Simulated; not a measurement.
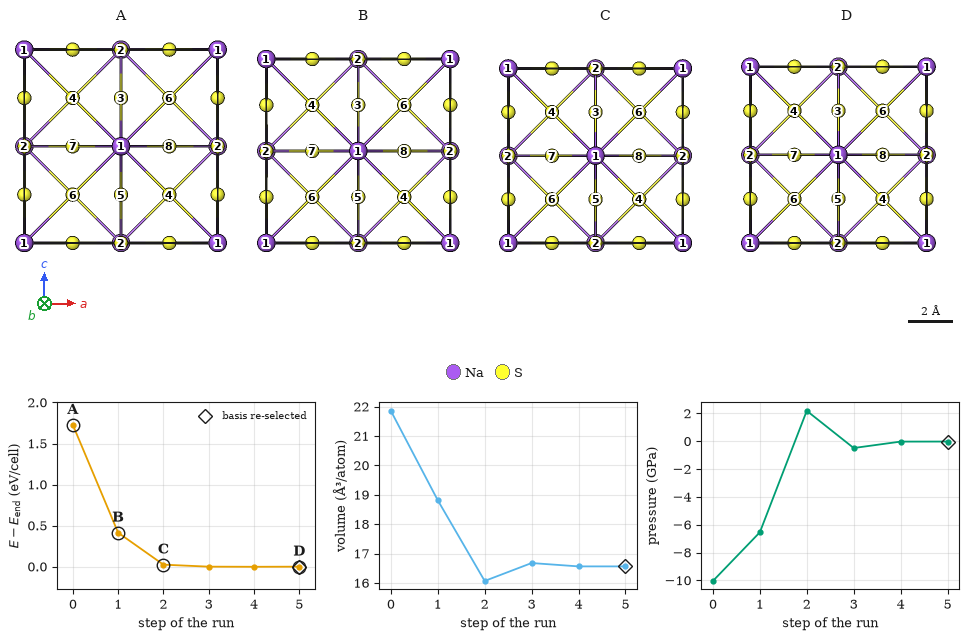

Frames of a relaxation of solid NaS7 (a generated structure, set up in Fm-3m) (coarse preliminary run), marked on the history of the run. Style: ball-and-stick. Shown: the conventional cell (4 times the calculation's cell), along the b axis. Lengths and directions refer to the drawn axes.

Level of theory: DFT PBE, scalar-relativistic, plane waves, PAW. Set-up: plane-wave cutoff 420 eV; k-point mesh 4 × 4 × 4; occupations gaussian; smearing width 0.1 eV; no spin polarisation; cell and atoms relaxed; force threshold 0.04 eV/Å; at most 70 steps.

Q: Describe the path.

A: The energy falls by 1.726 eV per cell of the calculation in 4 accepted moves (5 points after the start). All forces vanish by symmetry, so only the cell relaxes. Pressure: −10.04 GPa at the start and −0.02 GPa at the end. The SCF was repeated once at an unchanged geometry on a basis and grid sized afresh for the cell, which shifted the energy by 1.4 meV per cell of the calculation at most. The atoms keep their places relative to the cell (all moves are under 0.005 Å). Cell: a = b = c 8.877 → 8.093 Å (−8.8 %). Volume −24.2 %. Some distances before and after: Na1–S3 3.138 → 2.861 Å. The space group stays Fm-3m (No. 225). Energy changes below include the shifts from bases selected anew. From step 0 to 1: volume −13.9 %, energy −1.312 eV per cell of the calculation. From step 1 to 2: volume −14.6 %, energy −0.389 eV per cell of the calculation. From step 2 to 5: volume +3.1 %, energy −24.6 meV per cell of the calculation.

The PBE cell relaxation behind this (8 atoms in its input) took 19 s of wall time on one thread of Arm Neoverse V1, with a peak memory of 0.4 GiB. Command: `dft run input.yaml --threads 1 --pin off --max-ram 2048MiB --backend cpu --events-out ev --progress --plain --runs-dir out`. The host was shared with other jobs. The program was a development build.
